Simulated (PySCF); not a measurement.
# C2H7BFP: property calculation

C2H7BFP, SMILES C=C(F)[BH2-][PH3+], computed with CAM-B3LYP/6-31G*, RKS (PySCF 2.14.0).

The geometry comes from this level: GFN2-xTB.

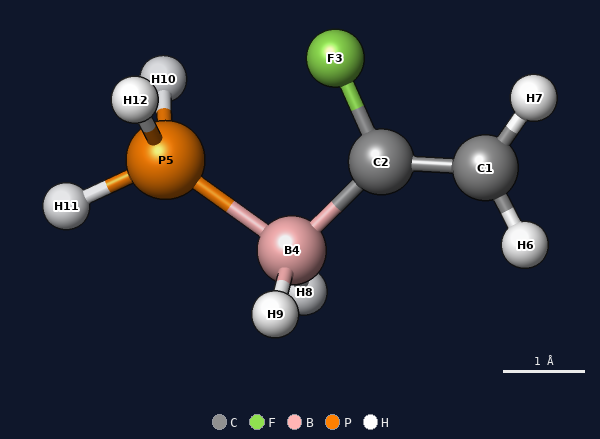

*The input geometry (ball-and-stick view, seen at a tilt; atoms are numbered from 1 in the order of the input).*

Bond lengths as drawn: B–C 1.60 Å, B–H 1.19 Å, B–P 1.93 Å, C–C 1.32 Å, C–F 1.41 Å, C–H 1.07 to 1.08 Å and H–P 1.38 to 1.39 Å.

### Input file (calc.py)
```python
# C=C(F)[BH2-][PH3+]
import numpy
from pyscf import gto, scf, dft, lo

mol = gto.M(
    atom='''
C      1.370505     2.569687     3.186494
C      0.809974     1.151013     1.218363
F      2.441299     1.337567    -0.869312
B     -1.419487    -0.818667     0.643130
P     -0.607282    -1.744973    -2.784020
H      0.188973     2.505531     4.835129
H      2.982989     3.813373     3.229825
H     -1.325511    -2.702649     1.872473
H     -3.475150     0.096111     0.616844
H      1.684218    -2.880075    -3.278146
H     -2.142647    -3.438583    -4.062401
H     -0.507883     0.111664    -4.608400
''',
    unit='bohr',
    spin=0,
    verbose=3,
    max_memory=1860,
    basis='6-31g*',
)

mf = dft.RKS(mol)
mf.xc = 'cam-b3lyp'
mf.conv_tol = 1e-10
mf.grids.level = 5
mf.kernel()
if not mf.converged:
    mf = mf.newton().run(mf.mo_coeff, mf.mo_occ)

e_tot = mf.e_tot
print(f'total energy: {e_tot:.8f} hartree')
dip = mf.dip_moment()
pop, q = mf.mulliken_pop()
quad = mf.quad_moment()
occ = mf.mo_coeff[:, mf.mo_occ > 0]
iaos = lo.vec_lowdin(lo.iao.iao(mol, occ), mf.get_ovlp())
c = iaos.T @ mf.get_ovlp() @ occ
pop_iao, q_iao = scf.hf.mulliken_pop(lo.iao.reference_mol(mol), (c * mf.mo_occ[mf.mo_occ > 0]) @ c.T, numpy.eye(c.shape[0]), verbose=0)
print('IAO charges', numpy.round(q_iao, 4))
```

Run on 1 thread of Intel Xeon (Sapphire Rapids), 16 GiB of memory available, shared host.

Launched with:
```bash
OMP_NUM_THREADS=1 python calc.py
```

### Output
```
converged SCF energy = -546.299241767626
total energy: -546.29924177 hartree
Dipole moment(X, Y, Z, Debye): -0.13593, -1.43990, -3.07318
 ** Mulliken pop  **
pop of  0 C 1s            1.99640
pop of  0 C 2s            0.67144
pop of  0 C 3s            0.57176
pop of  0 C 2px           0.69826
pop of  0 C 2py           0.67339
pop of  0 C 2pz           0.73716
pop of  0 C 3px           0.36241
pop of  0 C 3py           0.39440
pop of  0 C 3pz           0.30911
pop of  0 C 3dxy          0.00569
pop of  0 C 3dyz          0.00441
pop of  0 C 3dz^2         0.00774
pop of  0 C 3dxz          0.00818
pop of  0 C 3dx2-y2       0.00312
pop of  1 C 1s            1.99638
pop of  1 C 2s            0.69816
pop of  1 C 3s            0.43357
pop of  1 C 2px           0.61536
pop of  1 C 2py           0.69628
pop of  1 C 2pz           0.59588
pop of  1 C 3px           0.17290
pop of  1 C 3py           0.25061
pop of  1 C 3pz           0.08552
pop of  1 C 3dxy          0.00591
pop of  1 C 3dyz          0.01106
pop of  1 C 3dz^2         0.01461
pop of  1 C 3dxz          0.01973
pop of  1 C 3dx2-y2       0.00782
pop of  2 F 1s            1.99729
pop of  2 F 2s            0.92535
pop of  2 F 3s            1.04479
pop of  2 F 2px           1.10033
pop of  2 F 2py           1.18020
pop of  2 F 2pz           1.02630
pop of  2 F 3px           0.69057
pop of  2 F 3py           0.73913
pop of  2 F 3pz           0.63557
pop of  2 F 3dxy          0.00201
pop of  2 F 3dyz          0.00243
pop of  2 F 3dz^2         0.00407
pop of  2 F 3dxz          0.00542
pop of  2 F 3dx2-y2       0.00189
pop of  3 B 1s            1.99630
pop of  3 B 2s            0.53446
pop of  3 B 3s            0.37732
pop of  3 B 2px           0.62023
pop of  3 B 2py           0.60043
pop of  3 B 2pz           0.44266
pop of  3 B 3px           0.23540
pop of  3 B 3py           0.23507
pop of  3 B 3pz           0.12453
pop of  3 B 3dxy          0.01256
pop of  3 B 3dyz          0.00709
pop of  3 B 3dz^2         0.01116
pop of  3 B 3dxz          0.00339
pop of  3 B 3dx2-y2       0.01110
pop of  4 P 1s            1.99965
pop of  4 P 2s            1.99681
pop of  4 P 3s            1.19711
pop of  4 P 4s            0.36243
pop of  4 P 2px           1.98887
pop of  4 P 2py           1.98889
pop of  4 P 2pz           1.98972
pop of  4 P 3px           0.79586
pop of  4 P 3py           0.79683
pop of  4 P 3pz           0.94836
pop of  4 P 4px           0.18158
pop of  4 P 4py           0.18115
pop of  4 P 4pz           0.24295
pop of  4 P 3dxy          0.03847
pop of  4 P 3dyz          0.05212
pop of  4 P 3dz^2         0.02110
pop of  4 P 3dxz          0.02225
pop of  4 P 3dx2-y2       0.01621
pop of  5 H 1s            0.52212
pop of  5 H 2s            0.32555
pop of  6 H 1s            0.52038
pop of  6 H 2s            0.33606
pop of  7 H 1s            0.50889
pop of  7 H 2s            0.51108
pop of  8 H 1s            0.50918
pop of  8 H 2s            0.51141
pop of  9 H 1s            0.51501
pop of  9 H 2s            0.41535
pop of  10 H 1s           0.51555
pop of  10 H 2s           0.44427
pop of  11 H 1s           0.51494
pop of  11 H 2s           0.41551
 ** Mulliken atomic charges  **
charge of    0C =     -0.44349
charge of    1C =      0.39622
charge of    2F =     -0.35534
charge of    3B =     -0.21172
charge of    4P =      0.17964
charge of    5H =      0.15233
charge of    6H =      0.14357
charge of    7H =     -0.01997
charge of    8H =     -0.02059
charge of    9H =      0.06964
charge of   10H =      0.04018
charge of   11H =      0.06955
Traceless quadrupole moment (Debye*A):

IAO charges [-0.3641  0.2    -0.3279 -0.4549  0.6384  0.1534  0.15    0.0143  0.0142
 -0.0008 -0.0217 -0.0009]
```

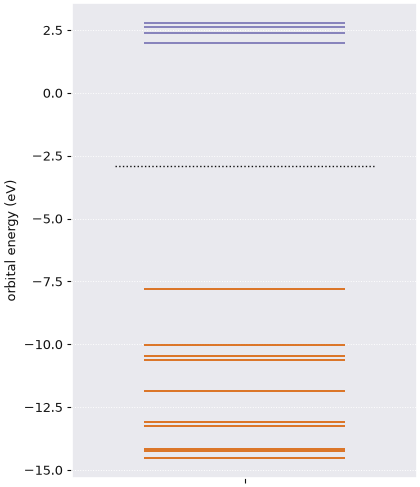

*Orbital energies near the frontier; the dotted line parts filled from empty levels, and levels within 0.02 eV of each other stand side by side.*

Highest filled −7.79 eV, lowest empty 1.98 eV, 9.77 eV apart.

### Summary

```json
{"quantity": "outcome", "value": "converged"}
{"quantity": "total energy", "value": "−546.299242 hartree"}
{"quantity": "basis functions", "value": "88"}
{"quantity": "HOMO", "value": "−7.79 eV"}
{"quantity": "LUMO", "value": "1.98 eV"}
{"quantity": "dipole moment", "value": "3.40 D"}
{"quantity": "wall time", "value": "36 s"}
{"quantity": "peak memory", "value": "0.46 GiB"}
```
